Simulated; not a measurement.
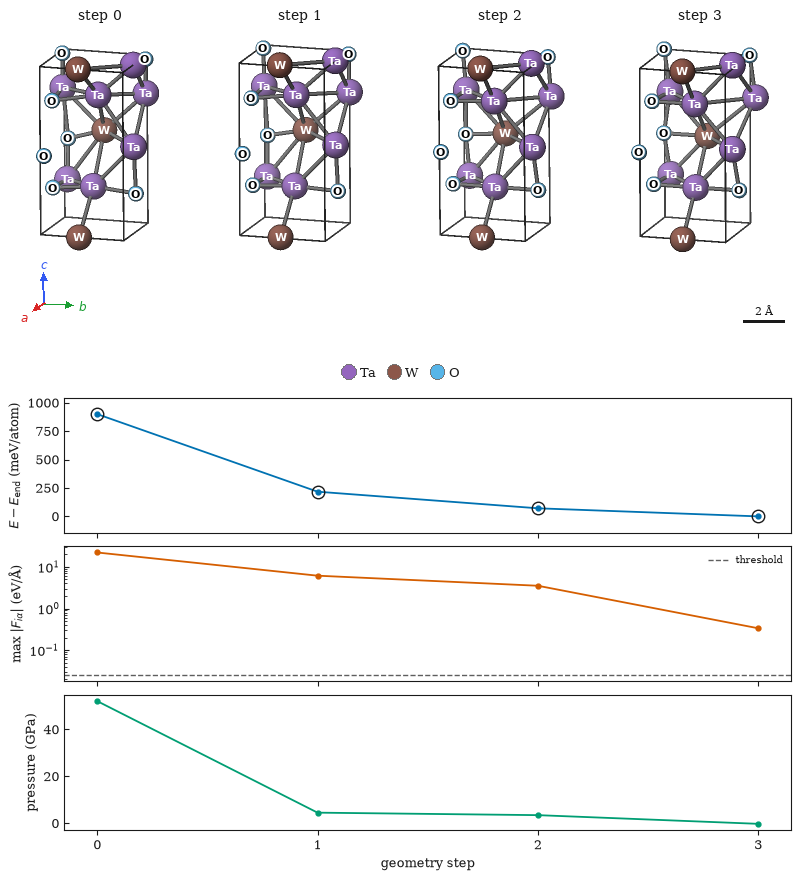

Frames of a relaxation of solid Ta3WO2 (a generated structure, set up in P1) (coarse preliminary run), marked on the history of the run. A ball-and-stick model of the cell of the calculation, seen slightly off an axis.

Computed with an electronic-structure code, DFT PBE, scalar-relativistic, plane waves, PAW. (plane-wave cutoff 420 eV; k-point mesh 6 × 6 × 4; occupations gaussian; smearing width 0.2 eV; no spin polarisation; cell and atoms relaxed; force threshold 0.025 eV/Å; at most 60 steps)

What happens along the run?

The run was cut off at its time limit before the relaxation converged, so the last structure is only a point on the way. The largest move relative to the cell is that of a Ta atom, 0.47 Å roughly along [1 −1 −1]. Largest moves by element: Ta 0.47 Å, O 0.36 Å, W 0.36 Å. Cell: a 4.162 → 4.318 Å (+3.7 %), b 4.293 → 4.424 Å (+3.1 %), c 8.557 → 8.526 Å (−0.4 %), α 90.3° → 90.1°, β 88.7° → 90.0°, γ 89.7° → 89.3°. Volume +6.5 %. Some distances before and after: Ta–Ta 2.648 → 3.281 Å, Ta–Ta 2.516 → 3.114 Å, O–Ta 1.608 → 2.177 Å, Ta–W 3.689 → 3.123 Å. Bond angles that change, for instance: W–O–W 146.8° → 177.7°, Ta–O–W 70.3° → 97.6°, Ta–O–Ta 152.2° → 179.0°. The space group stays P1 (No. 1). After 3 geometry steps the energy has fallen by 900 meV per atom. The largest force component goes from 22 to 0.34 eV/Å. The pressure goes from 52.08 to −0.25 GPa. The run took 9.4 min on 1 thread of Intel(R) Xeon(R) Processor @ 2.70GHz (shared host), peak memory 0.88 GiB. From step 0 to 1: a Ta atom moves most (0.20 Å), volume +8.4 %, energy −683 meV per atom. From step 1 to 2: a Ta atom moves most (0.20 Å), volume −1.9 %, energy −146 meV per atom. From step 2 to 3: an O atom moves most (0.21 Å), volume +0.2 %, energy −71.3 meV per atom.

| step | E − E(0), meV/atom | largest force component, eV/Å | pressure, GPa | volume, Å³/atom |
| --- | --- | --- | --- | --- |
| 0 | 0.00 | 22.1931 | 52.08 | 12.738 |
| 1 | -682.91 | 6.1548 | 4.52 | 13.809 |
| 2 | -829.08 | 3.5268 | 3.46 | 13.544 |
| 3 | -900.33 | 0.3357 | -0.25 | 13.572 |
